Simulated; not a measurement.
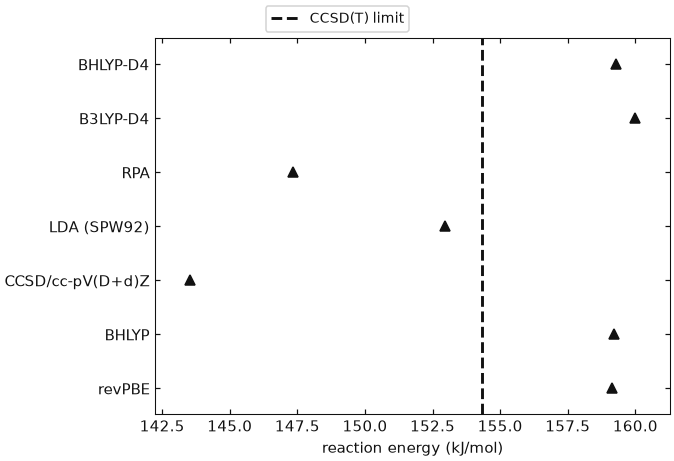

Electronic reaction energy of SiClF (F[Si]Cl) [singlet] + CH₄ (C) → CH₃FSi (C[Si]F) [singlet] + HCl (Cl) (SMILES in brackets) at several levels (functionals in def2-TZVPP unless a basis is named), isolated molecules at PBE0-D4 triple-zeta geometries, minima by their frequencies, no zero-point or thermal terms. The line is frozen-core CCSD(T) at the basis limit (scheme: direct). RPA holds a correlation term that converges slowly with the basis, so part of the distance to the limit is basis error. No dispersion term is added to BHLYP and revPBE. The distance of CCSD/cc-pV(D+d)Z to the limit includes basis error.

> What do zero-point energy and temperature add?

Zero-point change −10.9 kJ/mol; at 298.15 K and 1 bar the CCSD(T) limit plus thermal terms gives an enthalpy of reaction of 144.7 and a free energy of 141.1 kJ/mol (harmonic PBE0-D4 modes, ideal gas).

> What range do the values span, the line included?

From 143.5 kJ/mol (CCSD/cc-pV(D+d)Z) to 160.0 kJ/mol (B3LYP-D4).
